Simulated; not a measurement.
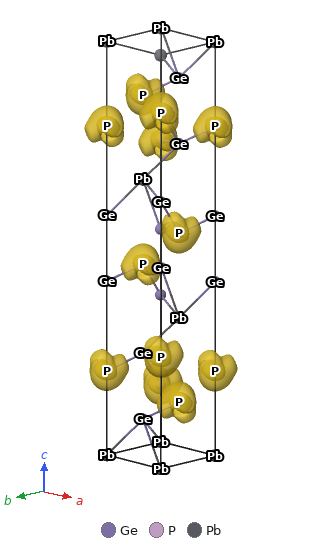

Figure 1: Ge$_{2}$P$_{2}$Pb. Isosurface of the ELF at 0.7 (yellow), seen at an oblique angle. Core shells and regions of very low density are left out. Sticks mark near contacts.

Space group R-3m; a cell that goes back to a database of computed crystals (as listed there, or changed since), not necessarily the ambient phase; started from the Bi2Te2S-166 prototype, which need not be the ambient phase.

All numbers below come from DFT, r2SCAN+rVV10, plane waves, PAW.

In a PAW calculation such maps are meaningful between the atoms, not at the nuclei.

Question: Where are the electrons localised?

Answer: At this value the surface marks out six regions on P in which the atom's valence shell and bonds are merged, counted in one cell of 15 atoms. Regions shared between cells count once. Profiles from the grid: Ge–P (2.39 Å): the ELF peaks at about 0.90 in the valence shell of P, 0.9 Å from its nucleus, and is about 0.80 at the midpoint. Ge–Pb (3.15 Å): the ELF is about 0.30 at the midpoint: no localised pair shows between them.

Timing: the r2SCAN+rVV10 relaxation behind this (5 atoms in its input) took 6.5 min (wall time) on 2 threads of Intel Xeon at 2.5 GHz (Skylake/Cascade Lake), with a peak memory of 0.92 GiB. The host was shared, and the program was a development build.
